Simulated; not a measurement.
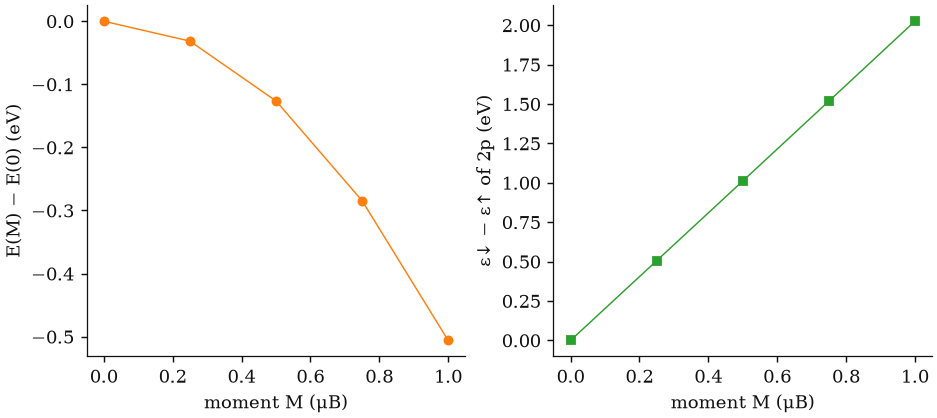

For Ne⁺ in [He] 2s2 2p5, the spin moment of the 2p shell is fixed at a series of values. All numbers are computed, not measured: scalar-relativistic Kohn-Sham, PBE, spin-polarised, spherical densities, finite nucleus (the in-house radial solver). The plot shows the energy and the exchange splitting.

Q: What is the spin-polarisation energy, and which exchange integral follows?

A: The energy falls with the moment, to −0.506 eV at M = 1 μB, the largest moment run; with one electron or hole in the shell the exact energy would hardly depend on M, so most of the fall is the functional's fractional-spin error. A fit E = −I M²/4 gives an exchange integral I of about 2.0 eV, and the exchange splitting grows nearly in proportion to M, to 2.03 eV (2.0 eV per μB).

Time and hardware: 5 timed runs behind this took 0.05 to 0.07 s of wall time each (median 0.06 s), on one thread (processor not recorded).
